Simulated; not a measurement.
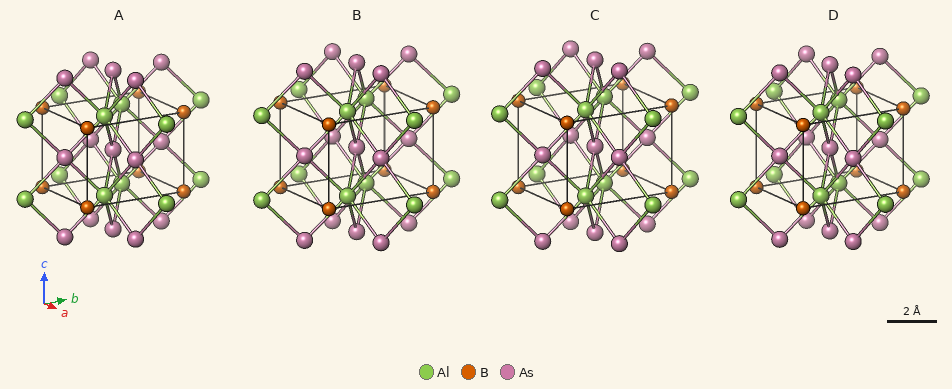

4 geometries from one relaxation of crystalline Al$_{2}$BAs$_{3}$ (a generated structure, set up in P6/mmm) (coarse preliminary run), in shuffled order. The picture is a ball-and-stick view of the cell of the calculation, seen slightly off an axis.

Computed with DFT PBE, scalar-relativistic, plane waves, PAW. (plane-wave cutoff 420 eV; k-point mesh 3 × 3 × 6; occupations gaussian; smearing width 0.1 eV; no spin polarisation; cell and atoms relaxed; force threshold 0.04 eV/Å; at most 70 steps)

### Put them in the order of the run, from the start to the converged end.

A, D, B, C. They are steps 0, 1, 2, 5, at +294 meV per atom, +66.4 meV per atom, +10.0 meV per atom relative to the last. After 4 accepted moves (5 points after the start) the energy has fallen by 294 meV per atom. All forces vanish by symmetry, so only the cell relaxes. The pressure goes from 24.47 to 0.22 GPa. The SCF was repeated once at an unchanged geometry on a basis and grid sized afresh for the cell, which shifted the energy by 3.5 meV per atom at most. No atom moves by more than 0.005 Å relative to the cell. Cell: a = b 5.940 → 6.438 Å (+8.4 %), c 3.299 → 3.590 Å (+8.8 %). Volume +27.8 %. Some distances before and after: Al–As 2.380 → 2.584 Å. The space group stays P6/mmm (No. 191). The run took 41 s on 1 thread of AMD EPYC (Zen 3) (shared host), peak memory 0.41 GiB.
